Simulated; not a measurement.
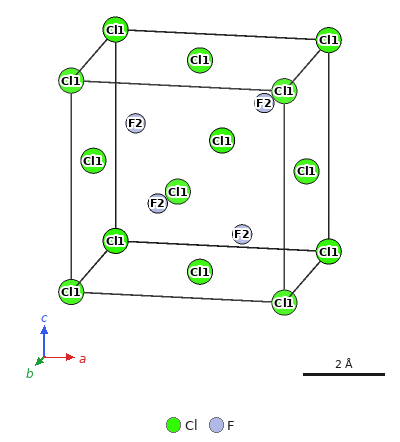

The input geometry of run A (ball-and-stick view of the cell 4 times as large as that of the calculation, set on its symmetry axes, seen at an oblique angle; atoms are numbered from 1 in the order of the input).

**What a change does: single-point calculation on ClF**

System: ClF (F-43m, 2 atoms in the cell).
Method of run A: DFT PBE, scalar-relativistic, plane waves, PAW, no spin polarisation.

The structure was made by swapping elements on the sites of another compound; it need not be a known phase. Text and figures count atoms from 1; the logs count them from 0 in places.

**Input, run A**
```yaml
crystal:
  lattice:
    - [0.0, 2.6996328068, 2.6996328068]
    - [2.6996328068, 0.0, 2.6996328068]
    - [2.6996328068, 2.6996328068, 0.0]
  atoms:
    - { symbol: Cl, position: [0.0, 0.0, 0.0] }
    - { symbol: F, position: [0.75, 0.75, 0.75] }
basis:
  ecutwfc: 420
kpoints:
  mp_grid: { grid: [6, 6, 6] }
hamiltonian:
  xc: pbe
scf:
  occupations: { method: gaussian, width: 0.1 }
  lower_state_search: "off"
output:
  forces: true
  stress: true
  eigenvalues: true
```

Launched with:
```bash
dft run input.yaml --threads 1 --pin off --max-ram 2560MiB --backend cpu --events-out ev --progress --plain --runs-dir out
```

Hardware: 1 thread of Arm Neoverse V1, 112 GiB of memory available, shared host.

**Output, shortened to warnings, some set-up lines, iterations and results (run A)**
```
Basis set: ecut = 420 eV, 749 PW (Γ), exchange–correlation on 54×54×54 points (8 copies of the dense FFT grid, shifted against one another)
Symmetry: 24 space group operations
k-points: 16 of 216 (time reversal used)
Initial density: superposition of atomic densities (neutral atoms: chi_scale 0, normalization atom), corrected by the library's trained network
[...]
SCF iter   1: F=—  HF=-1883.637358 eV  |F-HF|=—  |Δ(HF+E_count)|=         —  Δρ=1.80e-3  dr2=7.16e-4  ethr=1.77e-3  ⟨swp⟩=7.4  Hψ=1174  notcnv=0
SCF iter   2: F=—  HF=-1883.638018 eV  |F-HF|=—  |Δ(HF+E_count)|=   6.60e-4  Δρ=9.13e-4  dr2=4.26e-4  ethr=5.11e-6  ⟨swp⟩=2.2  Hψ=437  notcnv=0
SCF iter   3: F=—  HF=-1883.638034 eV  |F-HF|=—  |Δ(HF+E_count)|=   1.64e-5  Δρ=8.87e-4  dr2=3.42e-4  ethr=3.05e-6  ⟨swp⟩=1.0  Hψ=176  notcnv=0
SCF iter   4: F=—  HF=-1883.638008 eV  |F-HF|=—  |Δ(HF+E_count)|=   2.58e-5  Δρ=5.83e-4  dr2=1.69e-4  ethr=2.44e-6  ⟨swp⟩=1.0  Hψ=176  notcnv=0
SCF iter   5: F=—  HF=-1883.637983 eV  |F-HF|=—  |Δ(HF+E_count)|=   2.56e-5  Δρ=1.28e-4  dr2=7.44e-6  ethr=1.21e-6  ⟨swp⟩=1.0  Hψ=176  notcnv=0
SCF iter   6: F=—  HF=-1883.637941 eV  |F-HF|=—  |Δ(HF+E_count)|=   4.16e-5  Δρ=1.69e-5  dr2=1.15e-7  ethr=5.31e-8  ⟨swp⟩=1.9  Hψ=244  notcnv=0
SCF iter   7: F=-1883.637941 eV  HF=-1883.637941 eV  |F-HF|=8.38e-10  |Δ(HF+E_count)|=   4.61e-8  Δρ=4.42e-6  dr2=7.21e-9  ethr=7.14e-10  ⟨swp⟩=5.2  Hψ=856  notcnv=0
SCF 1 converged in 7 iterations: F = -1883.637941 eV  dr2 = 7.21e-9
SCF converged after 7 iterations
Free energy (F): -1883.637941 eV
Harris-Foulkes:  -1883.637941 eV  (|F-HF|=8.38e-10)
Internal energy: -1883.598245 eV  (E = F + TS)
E sigma→0 (E₀):  -1883.618093 eV
Entropy (-TS):   -0.039696 eV (-19.848 meV/atom)
Fermi energy:    0.568064 eV
--- Per-component energies (eV) ---
  E_band       = -88.952298
  E_kinetic    = 361.234035
  E_local      = -931.749851  (includes V_loc(G=0)·N_el)
  E_nonlocal   = 102.403471
  E_hartree    = 329.587182
  E_xc         = -183.478455
  E_vxc        = -219.655794  (∫ρ·V_xc dr)
  E_paw        = -857.643355  (= ΣΔE_a)
  E_vpaw       = -60.361013  (= ΣTr[D̂ρ^β])
  E_aug_tail   = 0.002081  (compensation charges beyond the density's cutoff)
  E_ewald      = -703.953351
  E_smearing   = -0.039696  (= −TS)
  E_closure    = 0.000000  (closes the sum)
  Σ components = -1883.637941   (vs F -1883.637941, Δ=0.00e0)
--- Forces (eV/Å), atoms counted from 1 ---
  atom   1  Cl    -0.00000000    -0.00000000     0.00000000
  atom   2  F      0.00000000    -0.00000000     0.00000000
  max |Σ_I F_I| component: 3.01e-17 eV/Å
--- Stress (GPa, compression-positive) ---
        5.127049       0.000000      -0.000000
        0.000000       5.127049       0.000000
       -0.000000       0.000000       5.127049
  P = ⅓ Tr σ = 5.1270 GPa (51.270 kbar)
```

The input of run B differs as follows (lines with − go, lines with + come):
```diff
-    - { symbol: F, position: [0.75, 0.75, 0.75] }
+    - { symbol: F, position: [0.75, 0.75, 0.75], spin: 1.0 }
+  populations: true
+magnetization:
+  spin_polarized: true
```

Predict how the results change.

With the same functional and potentials, run B lies 173.9 meV per atom lower. The pressure goes from 5.13 to 6.87 GPa. With spin allowed, the absolute moment of the cell comes to 2.01 μB. Exchange favours parallel spins in the open shell, so the polarised state lies below the unpolarised one. The SCF takes 19 iterations against 7. The two runs start from different initial densities, which also moves the count.

**Output, shortened to warnings, some set-up lines, iterations and results (run B)**
```
Basis set: ecut = 420 eV, 749 PW (Γ), exchange–correlation on 54×54×54 points (8 copies of the dense FFT grid, shifted against one another)
Symmetry: 24 space group operations
k-points: 16 of 216 (time reversal used)
Initial density: superposition of atomic densities (chi_scale 0.1, normalization cell, long waves kept (reshape's long-wave potential 0.02 eV rms))
[...]
SCF iter   1: F=—  HF=-1883.919848 eV  |F-HF|=—  |Δ(HF+E_count)|=         —  Δρ=4.57e-2 (↑4.57e-2 ↓4.08e-2)  dr2=2.22e0  dr2_m=1.91e-1  M=1.650 μB ∫|m|=1.650 μB  β_m=1.00  …
SCF iter   2: F=—  HF=-1883.852007 eV  |F-HF|=—  |Δ(HF+E_count)|=   6.78e-2  Δρ=2.52e-2 (↑2.02e-2 ↓2.52e-2)  dr2=4.09e-2  dr2_m=1.70e-1  M=1.989 μB ∫|m|=1.994 μB  β_m=0.30  …
SCF iter   3: F=—  HF=-1883.913294 eV  |F-HF|=—  |Δ(HF+E_count)|=   6.13e-2  Δρ=1.83e-2 (↑1.45e-2 ↓1.83e-2)  dr2=1.63e-2  dr2_m=9.18e-2  M=2.000 μB ∫|m|=2.006 μB  β_m=0.30  …
SCF iter   4: F=—  HF=-1883.947420 eV  |F-HF|=—  |Δ(HF+E_count)|=   3.41e-2  Δρ=1.13e-2 (↑1.09e-2 ↓1.13e-2)  dr2=6.58e-4  dr2_m=4.39e-2  M=2.000 μB ∫|m|=2.007 μB  β_m=1.00  …
SCF iter   5: F=—  HF=-1883.988265 eV  |F-HF|=—  |Δ(HF+E_count)|=   4.08e-2  Δρ=5.79e-3 (↑7.96e-4 ↓5.79e-3)  dr2=1.36e-2  dr2_m=3.52e-3  M=2.000 μB ∫|m|=2.011 μB  β_m=0.30  …
[... 10 lines ...]
SCF iter  16: F=—  HF=-1883.985734 eV  |F-HF|=—  |Δ(HF+E_count)|=   9.67e-9  Δρ=5.15e-5 (↑5.15e-5 ↓4.64e-5)  dr2=8.22e-9  dr2_m=8.60e-7  M=2.000 μB ∫|m|=2.010 μB  β_m=0.61  …
SCF iter  17: F=—  HF=-1883.985735 eV  |F-HF|=—  |Δ(HF+E_count)|=   1.14e-6  Δρ=1.11e-4 (↑1.39e-5 ↓1.11e-4)  dr2=5.90e-6  dr2_m=8.71e-7  M=2.000 μB ∫|m|=2.010 μB  β_m=0.61  …
SCF iter  18: F=-1883.985734 eV  HF=-1883.985734 eV  |F-HF|=7.86e-9  |Δ(HF+E_count)|=   9.26e-7  Δρ=1.02e-5 (↑6.00e-6 ↓1.02e-5)  dr2=1.39e-8  dr2_m=2.31e-8  M=2.000 μB …
SCF iter  19: F=-1883.985734 eV  HF=-1883.985734 eV  |F-HF|=1.17e-9  |Δ(HF+E_count)|=   1.24e-9  Δρ=2.16e-6 (↑3.29e-7 ↓2.16e-6)  dr2=1.39e-9  dr2_m=5.32e-10  M=2.000 μB …
SCF 1 converged in 19 iterations: F = -1883.985734 eV  dr2 = 1.39e-9
SCF converged after 19 iterations
Magnetization: 2.0000 μB (8.0000 up, 6.0000 down)
Absolute magnetization: 2.0102 μB (∫|ρ↑−ρ↓|, with the PAW one-centre terms)
Spin contamination: 0.0031 ħ² per cell (⟨S²⟩ above its minimum at these occupations)
Per-site moments (μB) at R_I (Å): [(1.0098829680758423, 0.9644046190262084), (0.7057613842890258, 0.9644046190262084)]
Free energy (F): -1883.985734 eV
Harris-Foulkes:  -1883.985734 eV  (|F-HF|=1.17e-9)
Internal energy: -1883.982327 eV  (E = F + TS)
E sigma→0 (E₀):  -1883.984030 eV
Entropy (-TS):   -0.003407 eV (-1.703 meV/atom)
Fermi energy:    0.796692 eV
--- Per-component energies (eV) ---
  E_band       = -88.511504
  E_kinetic    = 361.942440
  E_local      = -933.385000  (includes V_loc(G=0)·N_el)
  E_nonlocal   = 102.762765
  E_hartree    = 330.725228
  E_xc         = -184.043244
  E_vxc        = -220.405432  (∫ρ·V_xc dr)
  E_paw        = -858.033253  (= ΣΔE_a)
  E_vpaw       = -60.877995  (= ΣTr[D̂ρ^β])
  E_aug_tail   = 0.002089  (compensation charges beyond the density's cutoff)
  E_ewald      = -703.953351
  E_smearing   = -0.003407  (= −TS)
  E_closure    = -0.000000  (closes the sum)
  Σ components = -1883.985734   (vs F -1883.985734, Δ=0.00e0)
--- Forces (eV/Å), atoms counted from 1 ---
  atom   1  Cl     0.00000000    -0.00000000    -0.00000000
  atom   2  F      0.00000000    -0.00000000    -0.00000000
  max |Σ_I F_I| component: 1.64e-16 eV/Å
--- Stress (GPa, compression-positive) ---
        6.870980       0.000000      -0.000000
        0.000000       6.870980      -0.000000
       -0.000000      -0.000000       6.870980
  P = ⅓ Tr σ = 6.8710 GPa (68.710 kbar)
--- Löwdin populations: 2 sites ---
  site symbol       q [e]    m [muB]
     0     Cl      6.6861     1.3001
     1      F      7.2826     0.6946
  spilling = 0.002239 (of n_electrons = 14.000000)
```

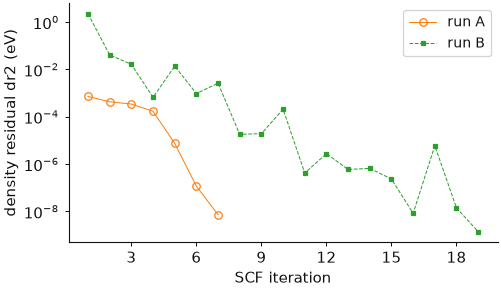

Convergence of the two runs: density residual dr2 against the SCF iteration. Run A takes 7 iterations in all, and run B takes 19.

**The two runs side by side**

```csv
quantity,run A,run B
outcome,converged,converged
free energy per atom (eV),−941.8190,−941.9929
"energy per atom, smearing taken to zero (eV)",−941.8090,−941.9920
gap on the mesh (eV),0.00,0.00
pressure (GPa),5.13,6.87
largest force (eV/Å),0.000,0.000
SCF iterations,7,19
irreducible k-points,16,16
plane waves at Γ,749,749
net moment of the cell (μB),–,2.00
absolute moment of the cell (μB),–,2.01
wall time (shared host),1 s,3.9 s
```

For run A: The cell is under a pressure of 5.1 GPa at this level, so it is not at its equilibrium volume. For run B: Warnings: the state was not tested for a lower one. The cell is under a pressure of 6.9 GPa at this level, so it is not at its equilibrium volume.
